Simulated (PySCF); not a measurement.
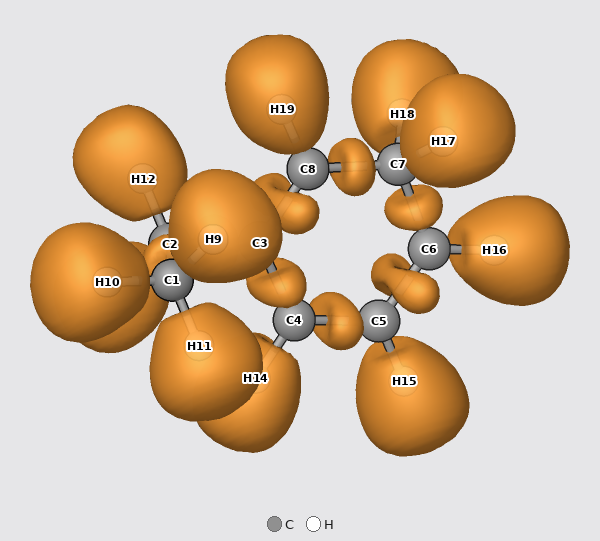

C$_{8}$H$_{11}$ (SMILES CCC1=CC=CC[CH]1) (doublet). Isosurface of the ELF at 0.8 (orange), seen at a tilt. Core shells and regions of very low density are left out.

Geometry: GFN2-xTB.

Level of theory: UKS B3LYP, pcH-1 on C H, non-relativistic, mean-field spin-orbit, GIAO in PySCF 2.14.0, density-fitted response routines.

```yaml
atoms:
  - { symbol: C, position_ang: [2.5825, 0.1987, 0.4479] }
  - { symbol: C, position_ang: [1.7055, -0.5543, -0.5533] }
  - { symbol: C, position_ang: [0.2527, -0.2299, -0.3314] }
  - { symbol: C, position_ang: [-0.2697, 0.9666, -0.8622] }
  - { symbol: C, position_ang: [-1.6091, 1.3145, -0.6376] }
  - { symbol: C, position_ang: [-2.4361, 0.5230, 0.0888] }
  - { symbol: C, position_ang: [-1.9735, -0.7594, 0.6875] }
  - { symbol: C, position_ang: [-0.5407, -1.0524, 0.4036] }
  - { symbol: H, position_ang: [2.3235, -0.0887, 1.4647] }
  - { symbol: H, position_ang: [3.6336, -0.0254, 0.2801] }
  - { symbol: H, position_ang: [2.4364, 1.2721, 0.3485] }
  - { symbol: H, position_ang: [1.8670, -1.6282, -0.4398] }
  - { symbol: H, position_ang: [1.9937, -0.2712, -1.5679] }
  - { symbol: H, position_ang: [0.3641, 1.6134, -1.4481] }
  - { symbol: H, position_ang: [-1.9848, 2.2373, -1.0586] }
  - { symbol: H, position_ang: [-3.4667, 0.7986, 0.2550] }
  - { symbol: H, position_ang: [-2.1408, -0.7450, 1.7778] }
  - { symbol: H, position_ang: [-2.6027, -1.5894, 0.3239] }
  - { symbol: H, position_ang: [-0.1447, -1.9710, 0.8136] }
```

Identify the bonds, lone pairs and shells in this picture.

The surface consists of eight regions between bonded C–C atoms (shared pairs) and eleven regions around hydrogen nuclei. Profiles from the grid: C–C (1.36 Å): the ELF peaks at about 0.95 between the atoms: a covalent bond. C–H (1.08 Å): the ELF climbs to about 1 towards the hydrogen, as it does in any bond to H; an ordinary covalent bond to hydrogen.

Time and hardware: the PySCF run behind this (19 atoms in its input) took 90 s (wall time) on one thread of Arm Neoverse V1, with a peak memory of 0.97 GiB. The host was shared, so the time is rough.
